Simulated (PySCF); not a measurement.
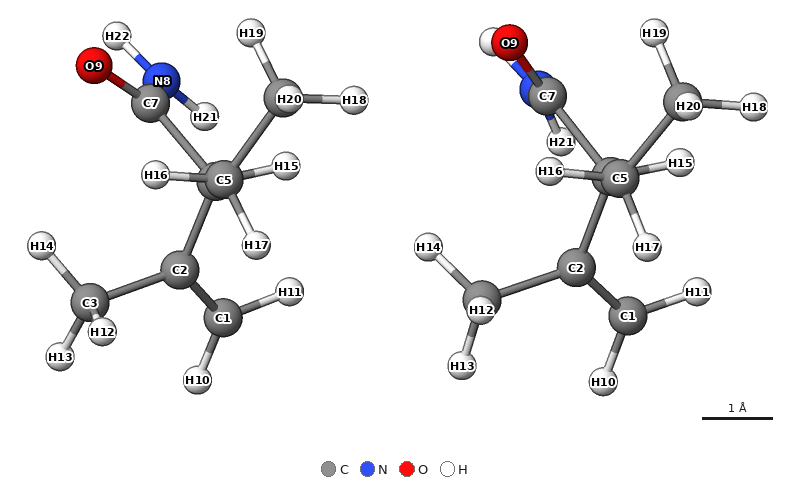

Two geometries of C7H13NO, drawn at one scale. One is the start of a relaxation, the other its converged end. The picture is a ball-and-stick view, seen from a free direction.

All numbers below come from PySCF, PBE0-D3(BJ)/def2-SVP geometry optimisation, gas phase. 

> Which one is relaxed?

The right one is the relaxed one. The start comes from GFN2-xTB. Its atoms were then displaced at random by about 0.01 Å. An H atom moves most after the best rigid fit: 0.65 Å. Largest moves by element: H 0.65 Å, O 0.46 Å, N 0.27 Å, C 0.17 Å. Some distances before and after: C–C 1.472 → 1.514 Å, C–H 1.054 → 1.094 Å, C–H 1.073 → 1.103 Å, H–N 0.985 → 1.011 Å. Among the angles between lasting bonds that change: C–C–H 111.0° → 107.3°, H–C–H 109.4° → 106.4°, C–C–H 123.9° → 121.4°. Over 12 geometry steps the energy falls by 0.218 eV. Cost: 3.9 min on 1 thread of Intel(R) Xeon(R) Platinum 8488C, with other jobs on the host.
